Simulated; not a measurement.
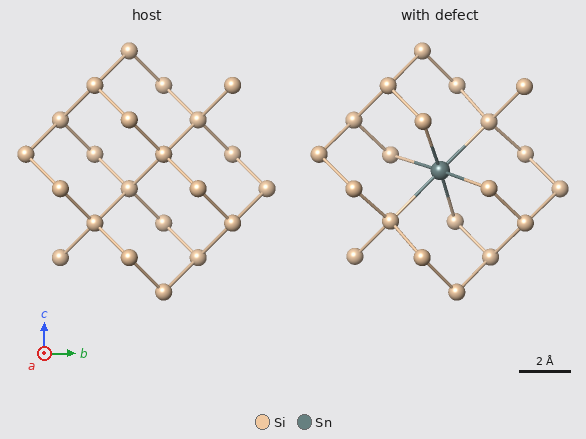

Left: perfect Si. Right: the same region with a pair of point defects, after relaxing the atoms in a supercell of 64 sites. Style: ball-and-stick. Shown: the atoms within 5.4 Å of one point, in a slice 5.0 Å thick across the line of sight, along the a axis.

The calculation used an electronic-structure code, DFT, PBEsol, PAW, plane waves. Settings: plane-wave cutoff 420 eV; k-point mesh 1 × 1 × 1; mesh shifted by (0.25, 0.25, 0.25); collinear spin. Fermi-Dirac smearing of 0.01 eV. A uniform background neutralises the charged cell. The axes drawn are those of the host's conventional cell.

> What kind of defect was made?

A silicon atom is taken out (a vacancy) and a silicon atom is replaced by tin, the two sites 2.4 Å apart.

The charge state of the cell is −1.

> What does the relaxation do around it?

Around the empty Si site the host had 4 Si at 2.35 Å; after relaxation the nearest atoms are 1 Sn at 1.24 Å. In the host the Si atom has 4 Si at 2.35 Å; the Sn atom ends with 6 Si at 2.81 to 2.90 Å. Of the host's atoms, a silicon atom moves furthest from its site, by 0.14 Å. The Sn atom itself moves 1.11 Å from where it was put. The cell's net moment is 1.00 μB.

Limits of the set-up: the cell is charged, on a uniform background, and energies carry no finite-size correction.
